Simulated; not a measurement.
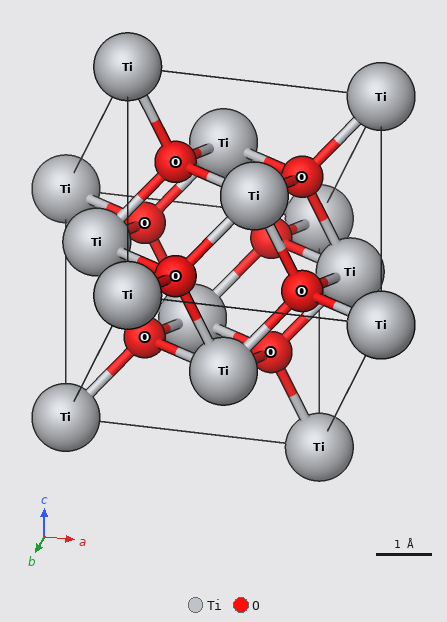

*The input geometry (ball-and-stick view of the cell 4 times as large as that of the calculation, set on its symmetry axes, seen at an oblique angle).*

Near neighbours in the crystal (not all of them lie inside the picture): Ti has 8 O at 2.08 Å; O has 4 Ti at 2.08 Å.

# GW calculation of TiO2

The run: GW calculation of TiO2 (3 atoms in the cell). Method and program: DFT, PBE, plane waves, PAW, no spin polarisation.

The structure was built on a prototype by a generator. The geometry comes from this level: r2SCAN. It belongs to a series of runs on one base structure; here: G0W0 settings.

Input
```yaml
crystal:
  lattice:
    - [0.0, 2.3968272579, 2.3968272579]
    - [2.3968272579, 0.0, 2.3968272579]
    - [2.3968272579, 2.3968272579, 0.0]
  atoms:
    - { symbol: Ti, position: [0.0, 0.0, 0.0] }
    - { symbol: O, position: [0.25, 0.25, 0.25] }
    - { symbol: O, position: [0.75, 0.75, 0.75] }
kpoints:
  mp_grid: { grid: [4, 4, 4] }
hamiltonian:
  xc: pbe
scf:
  occupations: { method: fixed }
gw:
  n_empty_bands: 60
  ecut_chi: 80
  qp_bands: [v1, c1]
  qp_kpoints: band_edges
  screening: { model: godby_needs }
```

Machine: 4 threads of an Arm (aarch64) CPU, shared host.

Launch command:
```bash
dft run input.yaml --threads 4 --pin off --max-ram 3686MiB --backend cpu --events-out ev --progress --plain --runs-dir out
```

Output
```
Engine: dft, aarch64-unknown-linux-gnu
Pseudopotentials: kind: paw
Pseudopotential: Ti, paw, valence charge 12, recommended cutoff 420 eV (normal), Ti.paw
Pseudopotential: O, paw, valence charge 6, recommended cutoff 420 eV (normal), O.paw
Functional definition: PBE
  parameter kappa = 0.804
  parameter beta = 0.06672455060314922
  exchange = pbe_x(kappa = kappa, mu = beta*pi^2/3)
  correlation = pbe_c(beta = beta)
Crystal: 3 atoms, lattice volume = 27.538 Å³
Basis set: ecut = 420 eV, 537 PW (Γ)
Bands: 16, of which v1, the nominal top of the filled ones, is band 12 counted from 1 (11 counted from 0)
Symmetry: 48 space group operations
Space group: Fm-3m (ITA 225), of the structure as read, at distance tolerance 3.0e-5 Å
k-points: 8 of 64
Non-local potential: Ti, projectors of the file, l = 0: 3, l = 1: 2, l = 2: 3, l = 3: 1
Non-local potential: O, projectors of the file, l = 0: 2, l = 1: 2, l = 2: 1
PAW form: soft (Blöchl's): semilocal exchange-correlation on the pseudo side does not see the compensation charge
PAW one-centre angular grid: Ti, 590 points (default); XC on 64 Gauss nodes
PAW one-centre angular grid: O, 110 points (default); XC on 64 Gauss nodes
Initial density: superposition of atomic densities (neutral atoms: chi_scale 0, normalization atom), corrected by the library's trained network
Initial wavefunctions: pseudopotential atomic-orbital guess
Functional: x = pbe(κ = 0.804, μ = 0.2195149727645171), c = pbe(β = 0.06672455060314922)
SCF iter   1: F=—  HF=-3637.818757 eV  |F-HF|=—  |Δ(HF+E_count)|=         —  Δρ=3.63e-3  dr2=1.68e-3  ethr=1.77e-3  ⟨swp⟩=4.0  Hψ=560  notcnv=0  defer=16
preconditioner: auto → none  [insulator: Δε(μ)=1.163 eV  Ē_g=9.967 eV  n_scr=14 (ndim 8)  ℏωp=28.3 eV  f_vac=0.023  ε∞_Penn≈9.1]
SCF iter   2: F=—  HF=-3637.820031 eV  |F-HF|=—  |Δ(HF+E_count)|=   1.27e-3  Δρ=3.65e-3  dr2=3.05e-3  ethr=7.01e-6  ⟨swp⟩=2.2  Hψ=261  notcnv=0  defer=16
SCF iter   3: F=—  HF=-3637.819767 eV  |F-HF|=—  |Δ(HF+E_count)|=   2.64e-4  Δρ=1.69e-3  dr2=5.44e-4  ethr=7.01e-6  ⟨swp⟩=2.1  Hψ=203  notcnv=0  defer=16
SCF iter   4: F=—  HF=-3637.819912 eV  |F-HF|=—  |Δ(HF+E_count)|=   1.45e-4  Δρ=4.67e-4  dr2=3.84e-5  ethr=2.27e-6  ⟨swp⟩=2.0  Hψ=174  notcnv=0  defer=16
SCF iter   5: F=—  HF=-3637.819927 eV  |F-HF|=—  |Δ(HF+E_count)|=   1.51e-5  Δρ=6.70e-5  dr2=7.38e-7  ethr=1.60e-7  ⟨swp⟩=2.8  Hψ=182  notcnv=0
SCF iter   6: F=-3637.819928 eV  HF=-3637.819928 eV  |F-HF|=3.69e-9  |Δ(HF+E_count)|=   4.70e-7  Δρ=5.54e-6  dr2=4.73e-9  ethr=4.17e-10  ⟨swp⟩=2.9  Hψ=459  notcnv=0
SCF 1 converged in 6 iterations: F = -3637.819928 eV  dr2 = 4.73e-9
  greatest PAW one-centre occupation: 0.999 electrons in one spin orbital (limit 2), on the Ti atom at site 0 (counted from 0), in its partial waves of l = 0
NSCF: frozen V_eff on 8 k-points
G₀W₀ screening: q 1/8
G₀W₀ screening: q 2/8 (q-point 5)
G₀W₀ screening: q 3/8 (q-point 6)
G₀W₀ screening: q 4/8 (q-point 2)
G₀W₀ screening: q 5/8 (q-point 4)
G₀W₀ screening: q 6/8 (q-point 8)
G₀W₀ screening: q 7/8 (q-point 3)
G₀W₀ screening: q 8/8 (q-point 7)
G₀W₀ self-energy: k 1/6
G₀W₀ self-energy: k 2/6
G₀W₀ self-energy: k 3/6
G₀W₀ self-energy: k 4/6
G₀W₀ self-energy: k 5/6
G₀W₀ self-energy: k 6/6
NSCF: frozen V_eff on 1 k-points
SCF converged after 6 iterations
Free energy (F): -3637.819928 eV
Harris-Foulkes:  -3637.819928 eV  (|F-HF|=3.69e-9)
Internal energy: -3637.819928 eV  (E = F + TS)
E sigma→0 (E₀):  -3637.819928 eV
Fermi energy:    12.248197 eV
--- Per-component energies (eV) ---
  E_band       = -138.659362
  E_kinetic    = 624.954704
  E_local      = -1291.212719  (includes V_loc(G=0)·N_el)
  E_nonlocal   = 98.773336
  E_hartree    = 489.798903
  E_xc         = -247.230900
  E_vxc        = -313.274737  (∫ρ·V_xc dr)
  E_paw        = -1360.752805  (= ΣΔE_a)
  E_vpaw       = -237.504405  (= ΣTr[D̂ρ^β])
  E_aug_tail   = 0.005060  (compensation charges beyond the density's cutoff)
  E_ewald      = -1952.155506
  E_smearing   = -0.000000  (= −TS)
  E_closure    = 0.000000  (closes the sum)
  Σ components = -3637.819928   (vs F -3637.819928, Δ=0.00e0)
--- Band table (eV; the first three rows and the last of 8) ---
  k-point 0: bands = ["-45.4682", "-21.5586", "-21.5586", "-21.5586", "-7.4825", "-3.6408", "6.2184", "6.2184", "6.2184", "11.3741", "11.3741", "11.3741", "13.3889", "13.3889", "17.6438", "17.6438"]
  k-point 1: bands = ["-45.4563", "-21.6902", "-21.5742", "-21.5742", "-6.8096", "-4.3591", "6.7337", "6.7337", "7.5950", "10.0710", "10.2944", "10.2944", "13.9974", "13.9974", "16.1607", "17.2693"]
  k-point 2: bands = ["-45.4445", "-21.8169", "-21.5898", "-21.5898", "-5.8961", "-5.1618", "7.3091", "7.3091", "8.8637", "8.9597", "9.7049", "9.7049", "13.7367", "13.7367", "15.1298", "17.2353"]
  k-point 7: bands = ["-45.4366", "-21.7327", "-21.7327", "-21.6368", "-5.3526", "-5.3526", "6.0197", "6.3375", "8.8893", "8.8893", "10.2677", "12.0049", "14.1292", "14.4702", "15.5374", "15.5374"]
--- G₀W₀: ω_p = 34.6651 eV, 64 q-points, 60 empty bands' worth ---
  eigenvalues of the whole cell's RPA ε∞ on this k-mesh (on a slab, of 1 + 4πα/V) = 10.2445, 10.2445, 10.2445; static W/v taken at q = 0 is 0.097613
  GN-PPA: 32386/126271 pairs with Re ω̃² < 0 across q-mesh
  bands read: the sum over 72 bands ends inside a degenerate multiplet in 1 slot, whose members it reads at an even weight; the widest, k=1: bands 72 to 73 (counted from 1) at 1/2 each
  gw.qp_kpoints: band_edges: 6 of 8 stored k-points solved, in 1 pass; an edge of the gap read off the rows below is read off those points alone
    valence top: of the k-points left out ik 4 came nearest to being solved in a further pass, in band 12 (counted from 1, as in the quasiparticle table): it holds the edge there only if its correction is more favourable than any solved in that band by at least 1.494 eV; those differ by 0.351 eV
    conduction bottom: of the k-points left out ik 4 came nearest to being solved in a further pass, in band 13 (counted from 1, as in the quasiparticle table): it holds the edge there only if its correction is more favourable than any solved in that band by at least 0.607 eV; those differ by 0.165 eV
    ik  band        ε_KS         Σx   Σc(E_QP)       V_xc       Z   E_QP_lin       E_QP  E_QP is
     0    12     11.3741   -26.2831     4.8919   -21.5697  0.7762    11.5524    11.5526  root
     0    13     13.3889   -12.5790    -7.5016   -21.4492  0.7796    14.7704    14.7576  root
     2    12      9.7049   -25.8759     5.2703   -20.5713  0.7750     9.6706     9.6706  root
     2    13     13.7367   -13.0867    -7.5767   -22.1172  0.7765    15.2063    15.1905  root
     3    12     11.1534   -26.3343     4.7785   -21.7641  0.7751    11.3615    11.3617  root
     3    13     13.7284   -12.6176    -7.9067   -21.9727  0.7752    15.1938    15.1769  root
     5    12     11.0520   -26.0853     4.4821   -21.8558  0.7750    11.3043    11.3045  root
     5    13     13.7287   -13.1621    -7.4068   -21.9968  0.7779    15.1714    15.1565  root
     6    12     12.2482   -26.6475     4.6475   -22.3164  0.7761    12.5642    12.5646  root
     6    13     14.0939   -12.7036    -8.3548   -22.5916  0.7693    15.6512    15.6272  root
     7    12     12.0049   -26.5101     4.7090   -22.0806  0.7762    12.2840    12.2844  root
     7    13     14.1292   -12.8272    -8.0925   -22.4123  0.7709    15.6442    15.6218  root
```

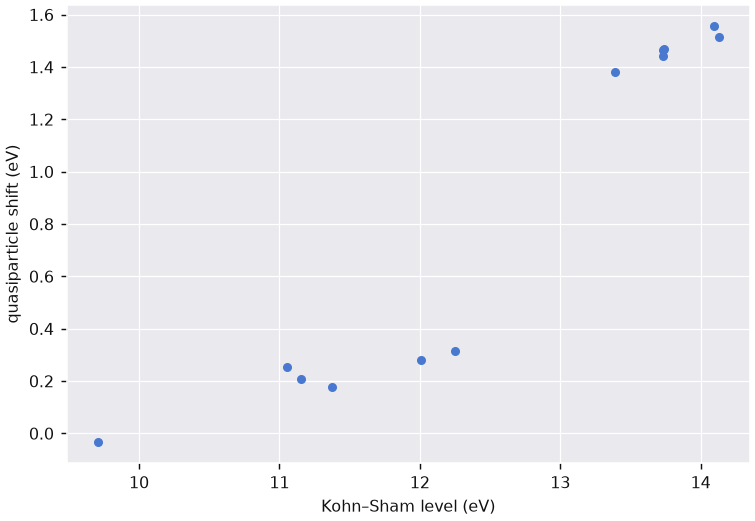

*Quasiparticle corrections (linearised) against the Kohn–Sham levels, for the bands and k-points computed.*

On this mesh the gap goes from 1.14 to 2.19 eV.

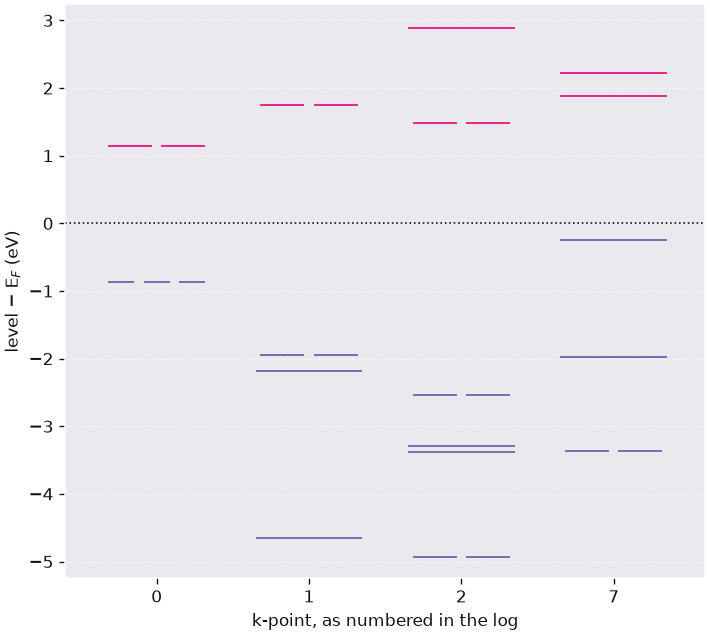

*Kohn–Sham levels near the Fermi level (dotted) at the few k-points that the log prints; levels within 0.02 eV of each other stand side by side.*

Among these points the highest filled and lowest empty levels are 1.38 eV apart; the gap on the full mesh, 1.14 eV, has an edge at a point that isn't printed.

Summary

| quantity | value |
| --- | --- |
| outcome | converged |
| space group (tolerance 0.01 Å) | Fm-3m (225) |
| electrons treated | 24 |
| free energy | −3637.8199 eV |
| Fermi energy | 12.248 eV |
| gap on the k-point mesh | 1.14 eV |
| quasiparticle gap on the mesh | 2.19 eV |
| wall time | 3 s (CPU time 8.4 s) |
| peak memory | 0.35 GiB |

Notes

Settings chosen away from the usual ones: G0W0 settings. The GW levels are not extrapolated in basis or mesh.
